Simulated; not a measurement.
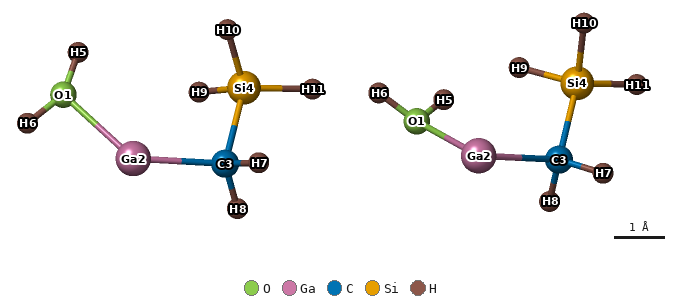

Two geometries of CH$_{7}$GaOSi, drawn at one scale. One is the start of a relaxation, the other its converged end. A ball-and-stick model, seen at a tilt.

Computed with RKS PBE0-D4/def2-SVP. Settings: no spin polarisation; force threshold 0.02 eV/Å; at most 50 steps.

Which one is relaxed?

Answer. The right one is the relaxed one. The run was meant to prepare an end point of a later path (hydrogen shift) calculation, from a guessed geometry; whether the relaxed structure still is that end point isn't judged here. Over 18 geometry steps the energy falls by 51.6 kcal/mol. The largest force component goes from 3.4 to 0.018 eV/Å. The largest move after the best rigid fit is that of H5, 1.19 Å. By element the largest moves are H 1.19 Å, Ga 0.98 Å, O 0.66 Å, C 0.19 Å, Si 0.19 Å. Near-neighbour distances that change, for instance: O1–Ga2 1.994 → 2.335 Å, Ga2–C3 1.907 → 2.094 Å, Si4–H10 1.413 → 1.502 Å, C3–H7 1.171 → 1.105 Å. Bond angles that change, for instance: O1–Ga2–C3 129.6° → 85.2°, H5–O1–H6 150.0° → 106.9°, Ga2–O1–H6 91.7° → 117.9°. Among other motions, groups turn about Ga2–C3 by about 45°. The run took 63 s on 2 threads of Intel(R) Xeon(R) Platinum 8488C (Sapphire Rapids), on a shared host, peak memory 0.29 GiB.
